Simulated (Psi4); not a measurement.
**Energy and gradient calculation, with input and output: C$_{3}$H$_{4}$AlF**

The run: energy and gradient calculation of C$_{3}$H$_{4}$AlF. Method and program: r2SCAN/6-311+G**, RKS (Psi4 1.11).

The geometry comes from this level: PBE0-D4/def2-TZVP.

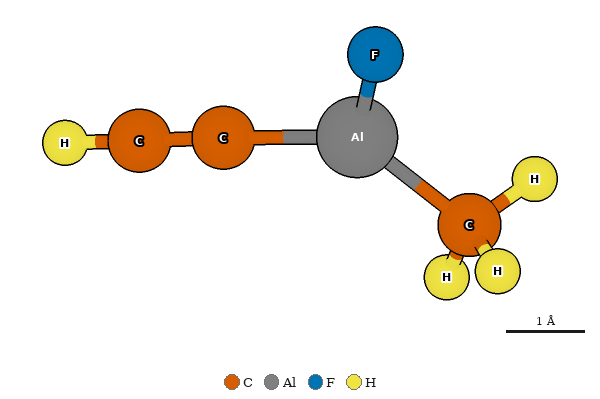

**Figure 1.** The structure as given in the input (ball-and-stick view, seen at a tilt). Sticks mark near contacts. Bond lengths as drawn: Al–C 1.90 to 1.93 Å, Al–F 1.65 Å, C–C 1.21 Å and C–H 1.07 to 1.09 Å.

The input (run.py):
```python
import psi4

psi4.set_memory(1600000000)
psi4.set_num_threads(1)
psi4.core.set_output_file('run.log', False)

m = psi4.geometry("""
C      0.214800     2.769900     0.344200
C      0.305500     1.631300    -0.055000
Al     0.406600    -0.178300    -0.626600
C     -0.438400    -1.662200     0.274100
F      1.286200    -0.460300    -1.993400
H      0.139200     3.776200     0.690400
H     -1.159600    -2.156900    -0.383600
H      0.298900    -2.419800     0.555700
H     -0.964600    -1.346100     1.177300
symmetry c1
""")

psi4.set_options({
    'basis': '6-311+G**',
    'scf_type': 'df',
    'guess': 'sadno',
})

e_tot, wfn = psi4.gradient('r2scan', return_wfn=True)
print('gradient / Eh bohr^-1')
print(e_tot.np.round(6))
print(f'energy = {wfn.energy():.10f} Eh')
```

Machine: 1 thread of Intel Xeon (Granite Rapids), 12 GiB of memory available, shared host.

Run as:
```bash
python run.py
```

What the program printed:
```
gradient() will perform analytic gradient computation.

   => Loading Basis Set <=

    Name: 6-311+G**
    Role: ORBITAL
    Keyword: BASIS

         ---------------------------------------------------------
                                   SCF
                              RKS Reference
                        1 Threads,   1525 MiB Core
         ---------------------------------------------------------

  ==> Geometry <==

    Molecular point group: c1
    Full point group: C1

    Geometry (in Angstrom), charge = 0, multiplicity = 1:

       Center              X                  Y                   Z               Mass
    ------------   -----------------  -----------------  -----------------  -----------------
         C           -0.188518742907     2.570521068515     0.878580000024    12.000000000000
         C           -0.097818742907     1.431921068515     0.479380000024    12.000000000000
         AL           0.003281257093    -0.377678931485    -0.092219999976    26.981538530000
         C           -0.841718742907    -1.861578931485     0.808480000024    12.000000000000
         F            0.882881257093    -0.659678931485    -1.459019999976    18.998403162730
         H           -0.264118742907     3.576821068515     1.224780000024     1.007825032230
         H           -1.562918742907    -2.356278931485     0.150780000024     1.007825032230
         H           -0.104418742907    -2.619178931485     1.090080000024     1.007825032230
         H           -1.367918742907    -1.545478931485     1.711680000024     1.007825032230

  Running in c1 symmetry.

  Rotational constants: A =      0.19873  B =      0.08573  C =      0.06056 [cm^-1]
  Rotational constants: A =   5957.84962  B =   2570.12108  C =   1815.56336 [MHz]
  Nuclear repulsion =  179.125009427369434

  Charge       = 0
  Multiplicity = 1
  Electrons    = 44
  Nalpha       = 22
  Nbeta        = 22

  ==> Algorithm <==

  SCF Algorithm Type is DF.
  DIIS enabled.
  MOM disabled.
  Fractional occupation disabled.
  Guess Type is SADNO.
  Energy threshold   = 1.00e-08
  Density threshold  = 1.00e-08
  Integral threshold = 1.00e-12

  ==> Primary Basis <==

  Basis Set: 6-311+G**
    Blend: 6-311+G**
    Number of shells: 70
    Number of basis functions: 142
    Number of Cartesian functions: 147
    Spherical Harmonics?: true
    Max angular momentum: 2

  ==> DFT Potential <==

   => LibXC <=

    Version 7.1.2

   => Composite Functional: R2SCAN <=

    r2SCAN Meta-GGA XC Functional  (0.1021/acs.jpclett.0c02405)

    Deriv               =              1
    GGA                 =           TRUE
    Meta                =           TRUE

    Exchange Hybrid     =          FALSE
    MP2 Hybrid          =          FALSE

   => Exchange Functionals <=

    1.0000   XC_MGGA_X_R2SCAN

   => Correlation Functionals <=

    1.0000   XC_MGGA_C_R2SCAN

   => LibXC Density Thresholds  <==

    XC_MGGA_C_R2SCAN:  1.00E-15
    XC_MGGA_X_R2SCAN:  1.00E-11

   => Molecular Quadrature <=

    Radial Scheme          =       TREUTLER
    Pruning Scheme         =           NONE
    Nuclear Scheme         =       TREUTLER

    Blocking Scheme        =         OCTREE
    BS radius alpha        =              1
    Pruning alpha          =              1
    Radial Points          =             75
    Spherical Points       =            302
    Total Points           =         196182
    Total Blocks           =           1511
    Max Points             =            256
    Max Functions          =            133
    Weights Tolerance      =       1.00E-15

   => Loading Basis Set <=

    Name: (6-311+G** AUX)
    Role: JKFIT
    Keyword: DF_BASIS_SCF

  ==> Integral Setup <==

  DFHelper Memory: AOs need 0.103 GiB; user supplied 0.103 GiB.
  SCF_SUBTYPE=INCORE selected. In-core MEM_DF algorithm will be used.
  Using in-core AOs.

  ==> MemDFJK: Density-Fitted J/K Matrices <==

    J tasked:                   Yes
    K tasked:                    No
    wK tasked:                   No
    Memory [MiB]:               105
    Algorithm:                 Core
    Schwarz Cutoff:           1E-12
    Mask sparsity (%):       6.6653
    Fitting Condition:        1E-10

   => Auxiliary Basis Set <=

  Basis Set: (6-311+G** AUX)
    Blend: HEAVY-AUG-CC-PVTZ-JKFIT
    Number of shells: 202
    Number of basis functions: 682
    Number of Cartesian functions: 844
    Spherical Harmonics?: true
    Max angular momentum: 4

  Cached 50.0% of DFT collocation blocks in 0.698 [GiB].

  Minimum eigenvalue in the overlap matrix is 9.7897768572E-06.
  Reciprocal condition number of the overlap matrix is 1.1596648339E-06.
    Using symmetric orthogonalization.

  ==> Pre-Iterations <==

   -------------------------------------------------------
    Irrep   Nso     Nmo     Nalpha   Nbeta   Ndocc  Nsocc
   -------------------------------------------------------
     A        142     142      22      22      22       0
   -------------------------------------------------------
    Total     142     142      22      22      22       0
   -------------------------------------------------------

  ==> Iterations <==

                           Total Energy        Delta E     RMS |[F,P]|

   @DF-RKS iter   1:  -457.63646393830805   -4.57636e+02   1.19025e-02 DIIS/ADIIS
   @DF-RKS iter   2:  -449.14481405156329    8.49165e+00   2.50448e-02 DIIS/ADIIS
   @DF-RKS iter   3:  -458.53162174100618   -9.38681e+00   7.33416e-03 DIIS/ADIIS
   @DF-RKS iter   4:  -458.86835075503552   -3.36729e-01   3.22684e-03 DIIS/ADIIS
   @DF-RKS iter   5:  -458.91540294559405   -4.70522e-02   1.91507e-03 DIIS/ADIIS
   @DF-RKS iter   6:  -458.94257930615049   -2.71764e-02   9.86606e-04 DIIS/ADIIS
   @DF-RKS iter   7:  -458.95305297768795   -1.04737e-02   2.17086e-04 DIIS/ADIIS
   @DF-RKS iter   8:  -458.95345708967676   -4.04112e-04   7.42391e-05 DIIS
   @DF-RKS iter   9:  -458.95349289235429   -3.58027e-05   2.57138e-05 DIIS
   @DF-RKS iter  10:  -458.95349944795652   -6.55560e-06   3.75400e-06 DIIS
   @DF-RKS iter  11:  -458.95349955862628   -1.10670e-07   5.28819e-07 DIIS
   @DF-RKS iter  12:  -458.95349956165347   -3.02720e-09   1.29254e-07 DIIS
   @DF-RKS iter  13:  -458.95349956186061   -2.07137e-10   2.14227e-08 DIIS
   @DF-RKS iter  14:  -458.95349956186419   -3.58114e-12   4.18682e-09 DIIS
  Energy and wave function converged.

  ==> Post-Iterations <==

   Electrons on quadrature grid:
      Ntotal   =   44.0000024113 ; deviation = 2.411e-06

    Orbital Energies [Eh]
    ---------------------

    Doubly Occupied:

       1A    -55.766298     2A    -24.443789     3A    -10.047856
       4A    -10.024533     5A    -10.018189     6A     -4.079848
       7A     -2.623373     8A     -2.616550     9A     -2.613041
      10A     -1.103022    11A     -0.719142    12A     -0.660951
      13A     -0.521456    14A     -0.429103    15A     -0.390253
      16A     -0.379303    17A     -0.369678    18A     -0.363630
      19A     -0.359843    20A     -0.290269    21A     -0.277518
      22A     -0.271439

    Virtual:

      23A     -0.066766    24A     -0.025329    25A     -0.017291
      26A      0.028754    27A      0.034003    28A      0.042598
      29A      0.052701    30A      0.061465    31A      0.072965
      32A      0.082371    33A      0.090067    34A      0.095880
      35A      0.106137    36A      0.108029    37A      0.115355
      38A      0.126346    39A      0.135688    40A      0.144347
      41A      0.166736    42A      0.171196    43A      0.177531
      44A      0.179554    45A      0.200258    46A      0.211836
      47A      0.229468    48A      0.247783    49A      0.263654
      50A      0.280821    51A      0.305799    52A      0.315173
      53A      0.351970    54A      0.388607    55A      0.406356
      56A      0.414860    57A      0.431421    58A      0.456682
      59A      0.493826    60A      0.513760    61A      0.515717
      62A      0.568689    63A      0.585488    64A      0.586165
      65A      0.627310    66A      0.637671    67A      0.663920
      68A      0.699791    69A      0.707399    70A      0.723457
      71A      0.752285    72A      0.779802    73A      0.787982
      74A      0.801892    75A      0.818140    76A      0.839168
      77A      0.874704    78A      0.902086    79A      0.933433
      80A      1.103540    81A      1.121114    82A      1.135632
      83A      1.171748    84A      1.176559    85A      1.198493
      86A      1.226715    87A      1.303105    88A      1.366324
      89A      1.456208    90A      1.462145    91A      1.486448
      92A      1.586848    93A      1.587685    94A      1.591603
      95A      1.610307    96A      1.667620    97A      1.677633
      98A      1.735604    99A      1.740840   100A      1.771850
     101A      1.896906   102A      2.025068   103A      2.090051
     104A      2.216906   105A      2.252897   106A      2.373615
     107A      2.399178   108A      2.466672   109A      2.493495
     110A      2.552498   111A      2.577057   112A      2.592560
     113A      2.620042   114A      2.711766   115A      2.793392
     116A      2.806936   117A      2.885383   118A      3.049051
     119A      3.067892   120A      3.205652   121A      3.260148
     122A      3.434065   123A      3.558994   124A      3.805013
     125A      3.818207   126A      3.821025   127A      3.838775
     128A      3.859217   129A      3.916459   130A      4.138731
     131A      4.691973   132A      6.400283   133A      6.455778
     134A      6.494202   135A      7.974615   136A      8.323665
     137A      8.354530   138A     23.494456   139A     23.978801
     140A     25.013051   141A     66.955599   142A    120.821520

    Final Occupation by Irrep:
              A
    DOCC [    22 ]
    NA   [    22 ]
    NB   [    22 ]

  @DF-RKS Final Energy:  -458.95349956186419

   => Energetics <=

    Nuclear Repulsion Energy =            179.1250094273694344
    One-Electron Energy =                -989.2137984372317305
    Two-Electron Energy =                 397.9355882073947441
    DFT Exchange-Correlation Energy =     -46.8002987593967177
    Empirical Dispersion Energy =           0.0000000000000000
    VV10 Nonlocal Energy =                  0.0000000000000000
    Total Energy =                       -458.9534995618641915

Computation Completed

Properties will be evaluated at   0.000000,   0.000000,   0.000000 [a0]

Properties computed using the SCF density matrix

 Multipole Moments:

 ------------------------------------------------------------------------------------
     Multipole            Electronic (a.u.)      Nuclear  (a.u.)        Total (a.u.)
 ------------------------------------------------------------------------------------

 L = 1.  Multiply by 2.5417464519 to convert [e a0] to [Debye]
 Dipole X            :          3.4775329           -3.9289762           -0.4514433
 Dipole Y            :          1.8918044           -1.7874409            0.1043635
 Dipole Z            :         -4.6869477            5.3780094            0.6910617
 Magnitude           :                                                    0.8320211

 ------------------------------------------------------------------------------------

	total time  =         22 seconds =       0.37 minutes

         ------------------------------------------------------------
                                   SCF GRAD
         ------------------------------------------------------------

  ==> Geometry <==

    Molecular point group: c1
    Full point group: C1

    Geometry (in Angstrom), charge = 0, multiplicity = 1:

       Center              X                  Y                   Z               Mass
    ------------   -----------------  -----------------  -----------------  -----------------
         C           -0.188518742907     2.570521068515     0.878580000024    12.000000000000
         C           -0.097818742907     1.431921068515     0.479380000024    12.000000000000
         AL           0.003281257093    -0.377678931485    -0.092219999976    26.981538530000
         C           -0.841718742907    -1.861578931485     0.808480000024    12.000000000000
         F            0.882881257093    -0.659678931485    -1.459019999976    18.998403162730
         H           -0.264118742907     3.576821068515     1.224780000024     1.007825032230
         H           -1.562918742907    -2.356278931485     0.150780000024     1.007825032230
         H           -0.104418742907    -2.619178931485     1.090080000024     1.007825032230
         H           -1.367918742907    -1.545478931485     1.711680000024     1.007825032230

  Nuclear repulsion =  179.125009427369434

  ==> Basis Set <==

  Basis Set: 6-311+G**
    Blend: 6-311+G**
    Number of shells: 70
    Number of basis functions: 142
    Number of Cartesian functions: 147
    Spherical Harmonics?: true
    Max angular momentum: 2

  ==> DFJKGrad: Density-Fitted SCF Gradients <==

    Gradient:                    1
    J tasked:                  Yes
    K tasked:                   No
    wK tasked:                  No
    Integrals threads:           1
    Memory [MiB]:             1144
    Schwarz Cutoff:          1E-12
    Fitting Condition:       1E-10

   => Auxiliary Basis Set <=

  Basis Set: (6-311+G** AUX)
    Blend: HEAVY-AUG-CC-PVTZ-JKFIT
    Number of shells: 202
    Number of basis functions: 682
    Number of Cartesian functions: 844
    Spherical Harmonics?: true
    Max angular momentum: 4

  ==> DFT Potential <==

   => LibXC <=

    Version 7.1.2

   => Composite Functional: R2SCAN <=

    r2SCAN Meta-GGA XC Functional  (0.1021/acs.jpclett.0c02405)

    Deriv               =              1
    GGA                 =           TRUE
    Meta                =           TRUE

    Exchange Hybrid     =          FALSE
    MP2 Hybrid          =          FALSE

   => Exchange Functionals <=

    1.0000   XC_MGGA_X_R2SCAN

   => Correlation Functionals <=

    1.0000   XC_MGGA_C_R2SCAN

   => LibXC Density Thresholds  <==

    XC_MGGA_C_R2SCAN:  1.00E-15
    XC_MGGA_X_R2SCAN:  1.00E-11

   => Molecular Quadrature <=

    Radial Scheme          =       TREUTLER
    Pruning Scheme         =           NONE
    Nuclear Scheme         =       TREUTLER

    Blocking Scheme        =         OCTREE
    BS radius alpha        =              1
    Pruning alpha          =              1
    Radial Points          =             75
    Spherical Points       =            302
    Total Points           =         196182
    Total Blocks           =           1511
    Max Points             =            256
    Max Functions          =            133
    Weights Tolerance      =       1.00E-15

  -Total Gradient:
     Atom            X                  Y                   Z
    ------   -----------------  -----------------  -----------------
       1        0.001091906680    -0.012839513605    -0.004616090146
       2       -0.001079268032     0.011889260105     0.004384839509
       3        0.008434054626    -0.003320244988    -0.013274212928
       4       -0.000835583471    -0.001466040428     0.000922863693
       5       -0.008889675691     0.002470134386     0.013728158946
       6       -0.000074306978     0.000603835722     0.000252544214
       7        0.000769602271     0.000988974427     0.000235862341
       8       -0.000286180325     0.001205941590    -0.000430840595
       9        0.000660731659     0.000134191496    -0.000974808966

	total time  =          2 seconds =       0.03 minutes
```

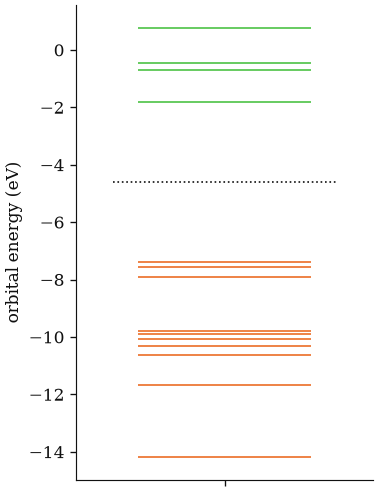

**Figure 2.** Orbital energies near the frontier; the dotted line parts filled from empty levels, and levels within 0.02 eV of each other stand side by side. Highest filled −7.39 eV, lowest empty −1.82 eV, 5.57 eV apart.

Key numbers:

```json
{"quantity": "outcome", "value": "converged"}
{"quantity": "total energy", "value": "−458.953500 hartree"}
{"quantity": "basis functions", "value": "142"}
{"quantity": "largest force", "value": "0.851 eV/Å"}
{"quantity": "HOMO", "value": "−7.39 eV"}
{"quantity": "LUMO", "value": "−1.82 eV"}
{"quantity": "dipole moment", "value": "2.11 D"}
{"quantity": "wall time", "value": "26 s"}
{"quantity": "peak memory", "value": "1 GiB"}
```
